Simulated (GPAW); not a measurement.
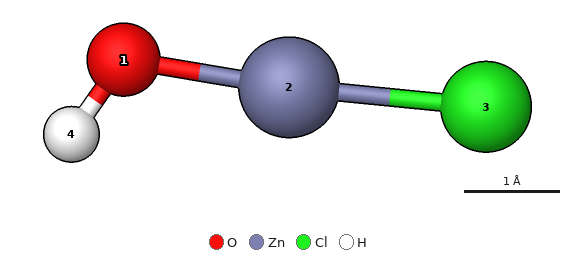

Figure 1. The structure (ball-and-stick view, seen on its broad side; atoms are numbered from 1 in the order of the input). Sticks mark near contacts. Bond lengths as drawn: Cl–Zn 2.08 Å, H–O 0.96 Å and O–Zn 1.77 Å.

ZnHClO: property calculation

System: ZnHClO, SMILES [OH][Zn][Cl].
Method: PBE/real-space grid, RKS, scalar-relativistic datasets (GPAW 26.7.0).

The geometry comes from this level: PBE0-D4/def2-TZVP.

### Output
```
__  _  _
 | _ |_)|_||  |
 |__||  | ||/\| - 26.7.0

units:  Angstrom and eV
cores:  1
OpenMP: False

Versions:
  Python: 3.12.14
  ASE:    3.29.0
  Numpy:  2.5.5
  Scipy:  1.18.1
  Libxc:  7.0.0

Input parameters:
  mode=FD(),
  h=0.18,
  maxiter=150,
  xc=XC(name='PBE')

Diagonalizing LCAO Hamiltonian
Converting LCAO to fd mode
        .------------------------------.
       /|                              |
      / |                              |
     /  |                              |
    /   |                              |
   /    |                              |
  /     |                              |
 *      |                              |
 |      |                              |
 |      |                              |
 |      |            Zn Cl             |
 |      |       H O                    |
 |      |                              |
 |      |                              |
 |      .------------------------------.
 |     /                              /
 |    /                              /
 |   /                              /
 |  /                              /
 | /                              /
 |/                              /
 *------------------------------*

Atoms  # Å, Bohr magnetons
|   | symbol |        x |        y |        z |    initial magnetic moments |
|---|--------|----------|----------|----------|-----------------------------|
| 0 |      O | 5.351100 | 6.661900 | 4.689300 | ( 0.0000,  0.0000,  0.0000) |
| 1 |     Zn | 6.508400 | 5.621000 | 5.524300 | ( 0.0000,  0.0000,  0.0000) |
| 2 |     Cl | 7.964300 | 4.500000 | 6.506100 | ( 0.0000,  0.0000,  0.0000) |
| 3 |      H | 4.500000 | 6.262800 | 4.500000 | ( 0.0000,  0.0000,  0.0000) |

Unit cell  # Å
| periodic |         x |         y |         z |   lengths |    angles |
|----------|-----------|-----------|-----------|-----------|-----------|
|       no | 12.464300 |  0.000000 |  0.000000 | 12.464300 | 90.000000 |
|       no |  0.000000 | 11.161900 |  0.000000 | 11.161900 | 90.000000 |
|       no |  0.000000 |  0.000000 | 11.006100 | 11.006100 | 90.000000 |

Number of symmetries: 1
Symmetry operations  # r_c * U_cc + t_c -> r_c
|   | kind |            matrix            |
|---|------|------------------------------|
| 0 |  E   |  1, 0, 0,  0, 1, 0,  0, 0, 1 |

BZ-sampling:
  Number of BZ points: 1
  Number of IBZ points: 1

  Monkhorst-Pack size: [1, 1, 1]
  Monkhorst-Pack shift: [0, 0, 0]

K-points  # in reciprocal-cell coordinates
|   |                                coordinates |     weight |
|---|--------------------------------------------|------------|
| 0 | (  0.00000000,   0.00000000,   0.00000000) | 1.00000000 |

Uniform wave function grid shape: (np.int64(67), np.int64(63), np.int64(59))
Spin-components: 1 (collinear spins)
Bands:           18
Projectors:      19
Spin-degeneracy: 2
Datatype:        float64

  Storage: CPU
  Wave functions: 35_861_616 bytes (35_861_616 per core)

Parallelization:
  kpt:    1
  domain: 1
  band:   1

Density:
  Valence electrons: 26.0
  Components: 1
  Grid points: [68 64 60]
  Charge: 0.0  # |e|

Potential:
  Grid points: [68 64 60]

species:
  O:
    name:    Oxygen
    Z:       8.0
    valence: 6
    core:    2
    charge:  0.0  # [|e|]
    file:    O.PBE.gz
    compensation charges:
      type: gauss
      rc: 0.21  # [Å]
      lmax: 2
    cutoffs:
      filter: 1.17  # [Å]
      core: 0.83  # [Å]
    projectors
    | kind |    occ | energy [eV] | rcut [Å] |
    |------|--------|-------------|----------|
    |   2s |  2.000 |     -23.961 |    0.688 |
    |   2p |  4.000 |      -9.029 |    0.598 |
    |    s |        |       3.251 |    0.688 |
    |    p |        |      18.182 |    0.598 |
    |    d |        |       0.000 |    0.619 |

    Using partial waves for O as LCAO basis

  Zn:
    name:    Zinc
    Z:       30.0
    valence: 12
    core:    18
    charge:  0.0  # [|e|]
    file:    Zn.PBE.gz
    compensation charges:
      type: gauss
      rc: 0.37  # [Å]
      lmax: 2
    cutoffs:
      filter: 2.14  # [Å]
      core: 2.28  # [Å]
    projectors
    | kind |    occ | energy [eV] | rcut [Å] |
    |------|--------|-------------|----------|
    |   4s |  2.000 |      -5.977 |    1.286 |
    |   4p |  0.000 |      -1.117 |    1.270 |
    |   3d | 10.000 |     -10.142 |    1.180 |
    |    s |        |      21.234 |    1.286 |
    |    p |        |      26.095 |    1.270 |
    |    d |        |      17.070 |    1.180 |

    Using partial waves for Zn as LCAO basis

  Cl:
    name:    Chlorine
    Z:       17.0
    valence: 7
    core:    10
    charge:  0.0  # [|e|]
    file:    Cl.PBE.gz
    compensation charges:
      type: gauss
      rc: 0.25  # [Å]
      lmax: 2
    cutoffs:
      filter: 1.40  # [Å]
      core: 1.49  # [Å]
    projectors
    | kind |    occ | energy [eV] | rcut [Å] |
    |------|--------|-------------|----------|
    |   3s |  2.000 |     -20.689 |    0.794 |
    |   3p |  5.000 |      -8.594 |    0.794 |
    |    s |        |       6.523 |    0.794 |
    |    p |        |      18.617 |    0.794 |
    |    d |        |       0.000 |    0.794 |

    Using partial waves for Cl as LCAO basis

  H:
    name:    Hydrogen
    Z:       1.0
    valence: 1
    core:    0
    charge:  0.0  # [|e|]
    file:    H.PBE.gz
    compensation charges:
      type: gauss
      rc: 0.15  # [Å]
      lmax: 2
    cutoffs:
      filter: 0.85  # [Å]
      core: 0.53  # [Å]
    projectors
    | kind |    occ | energy [eV] | rcut [Å] |
    |------|--------|-------------|----------|
    |   1s |  1.000 |      -6.494 |    0.476 |
    |    s |        |      20.717 |    0.476 |
    |    p |        |       0.000 |    0.476 |

    Using partial waves for H as LCAO basis

Reference energy: -63469.618512  # eV

eigensolver:
  PPCG
  Converge bands: occupied
  niter=2

density mixing:
  MSR1-Mixer
  Pratt-step length: 0.05
  Maximum mixing coefficient: 0.75
  Old densities: 10
  SVD Regularization: 0.005
  Good broyden scale: 1.0
  Trust region scale: 1.0
  Backstep threshold: 4.0
  History deletion threshold: 6.0
  Fourier metric: weight=20.0, sigma=0.015

occupation numbers:
  # Zero width

FastPoissonSolver using
    Stencil: 6*3+1=19 point O(h^6) finite-difference Laplacian
    FFT axes: []
    FST axes: [np.int64(2), np.int64(1), np.int64(0)]

xc functional:
  name: PBE with 2 nearest neighbor stencil
interpolation: tri-quintic # 5. degree polynomial

Initialization done in: 19.405 s

convergence criteria:
- Maximum [total energy] change in last 3 cyles: 0.0005 eV / valence electron
- Maximum integral of absolute [dens]ity change: 0.0001 electrons / valence electron
- Maximum integral of absolute [eigenst]ate change: 4e-08 eV^2 / valence electron
maximum number of iterations: 150

SCF iterations
|iter     |     time |      energy | eigst |  dens |
|---------|----------|-------------|-------|-------|
|iter:   1| 00:00:25 |  -17.879310 | +0.82 |       |
|iter:   2| 00:00:30 |  -17.132261 | -0.26 | -0.95 |
|iter:   3| 00:00:37 |  -14.954689 | +0.26 | -0.99 |
|iter:   4| 00:00:46 |  -14.925556 | -0.43 | -1.47 |
|iter:   5| 00:00:54 |  -14.918311 | -1.44 | -1.72 |
|iter:   6| 00:01:02 |  -14.917974c| -2.07 | -2.28 |
|iter:   7| 00:01:10 |  -14.918012c| -2.65 | -2.89 |
|iter:   8| 00:01:20 |  -14.918064c| -3.32 | -3.20 |
|iter:   9| 00:01:27 |  -14.918075c| -4.15 | -3.69 |
|iter:  10| 00:01:35 |  -14.918076c| -4.62 | -4.17c|
|iter:  11| 00:01:44 |  -14.918077c| -5.40 | -4.72c|
|iter:  12| 00:01:52 |  -14.918077c| -5.98 | -5.16c|
|iter:  13| 00:02:01 |  -14.918077c| -6.58 | -5.64c|
|iter:  14| 00:02:09 |  -14.918077c| -7.17 | -5.90c|
|iter:  15| 00:02:15 |  -14.918077c| -7.44c| -6.22c|

Converged in 15 steps
SCF loop duration: 115.214 s (7.681 s/step)
Energy contributions relative to reference atoms: (reference = -63469.618512)

Energy contributions:
  Kinetic:          18.615538
  Coulomb:         -19.537960
  Zero:              0.627193
  External:          0.000000
  Xc:              -14.622848
  Entropy:           0.000000
  Spinorbit:         0.000000
  ----------------------------
  Free energy:     -14.918077
  Extrapolated:    -14.918077

dipole moment: (-0.304989, -0.086191, -0.088743)  # |e|*Ang

Fermi level: -4.769
Eigenvalues  # (at kpt = [0.000, 0.000, 0.000])
| band index |      eig [eV] | occ [0-2] |
|------------|---------------|-----------|
|          0 |       -24.299 |     2.000 |
|        ... |               |           |
|          5 |       -12.178 |     2.000 |
|          6 |       -12.177 |     2.000 |
|          7 |       -10.815 |     2.000 |
|          8 |        -9.428 |     2.000 |
|          9 |        -8.183 |     2.000 |
|         10 |        -7.920 |     2.000 |
|         11 |        -7.716 |     2.000 |
|         12 |        -7.130 |     2.000 |
|         13 |        -2.408 |     0.000 |
|         14 |        -0.904 |     0.000 |
|         15 |        -0.704 |     0.000 |
|         16 |         0.041 |     0.000 |
|         17 |         0.763 |     0.000 |

Gap: 4.722 eV
Transition (v -> c):
  (s=0, k=0, n=12, [0.00, 0.00, 0.00]) -> (s=0, k=0, n=13, [0.00, 0.00, 0.00])
No difference between direct/indirect transitions
vacuum-level: 0.000  # V
Energy = -14.91808 eV

Forces  # eV/Ang
|        x |        y |        z |
|----------|----------|----------|
|  0.55395 |  0.40577 |  0.04188 |  # O    0
|  0.05279 | -0.17334 |  0.08195 |  # Zn   1
| -0.07691 |  0.04706 | -0.06098 |  # Cl   2
| -0.51050 | -0.34106 | -0.07349 |  # H    3

Force computation time: 0.274  # s
Forces (eV/Ang)
O     0.5539    0.4058    0.0419
Zn    0.0528   -0.1733    0.0820
Cl   -0.0769    0.0471   -0.0610
H    -0.5105   -0.3411   -0.0735
Dipole: 1.581 D
HOMO = -7.130 eV
LUMO: -2.408 eV
Gap: 4.722 eV
```

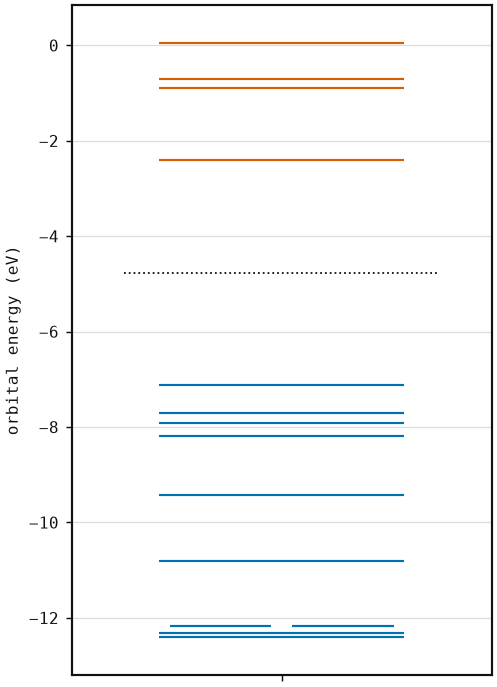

Figure 2. Orbital energies near the frontier; the dotted line parts filled from empty levels, and levels within 0.02 eV of each other stand side by side. Highest filled −7.13 eV, lowest empty −2.41 eV, 4.72 eV apart.

This output came from the following input.

### Input (gs.py)
```python
import numpy as np
from ase import Atoms
from ase.units import Debye
from gpaw import GPAW

atoms = Atoms('OZnClH',
    positions=[[ -0.716000,   0.885400,  -0.620700],
               [  0.441300,  -0.155500,   0.214300],
               [  1.897200,  -1.276500,   1.196100],
               [ -1.567100,   0.486300,  -0.810000]])
atoms.center(vacuum=4.5)

gpaw_calc = GPAW(mode='fd', h=0.18, xc='PBE', maxiter=150, txt='-')
atoms.calc = gpaw_calc

energy = atoms.get_potential_energy()
print(f'Energy = {energy:.5f} eV')
forces = atoms.get_forces()
print('Forces (eV/Ang)')
for symbol, f in zip(atoms.symbols, forces):
    print(f'{symbol:2} {f[0]:9.4f} {f[1]:9.4f} {f[2]:9.4f}')
dipole = atoms.get_dipole_moment() / Debye
print(f'Dipole: {np.linalg.norm(dipole):.3f} D')
homo, lumo = gpaw_calc.get_homo_lumo()
print(f'HOMO = {homo:.3f} eV')
print(f'LUMO: {lumo:.3f} eV')
print(f'Gap: {lumo - homo:.3f} eV')
```

Launch command:
```bash
python3 -u gs.py | tee gs.out
```

### Key numbers

```json
{"quantity": "outcome", "value": "converged"}
{"quantity": "energy relative to the program's reference atoms", "value": "−14.9181 eV"}
{"quantity": "largest force", "value": "0.688 eV/Å"}
{"quantity": "HOMO", "value": "−7.13 eV"}
{"quantity": "LUMO", "value": "−2.41 eV"}
{"quantity": "dipole moment", "value": "1.58 D"}
{"quantity": "hardware", "value": "1 thread of Intel Xeon @ 2.50GHz (Skylake/Cascade Lake), 189 GiB of memory available, shared host"}
{"quantity": "wall time", "value": "2.3 min (CPU time 76 s; the host was busy)"}
{"quantity": "peak memory", "value": "0.74 GiB"}
```
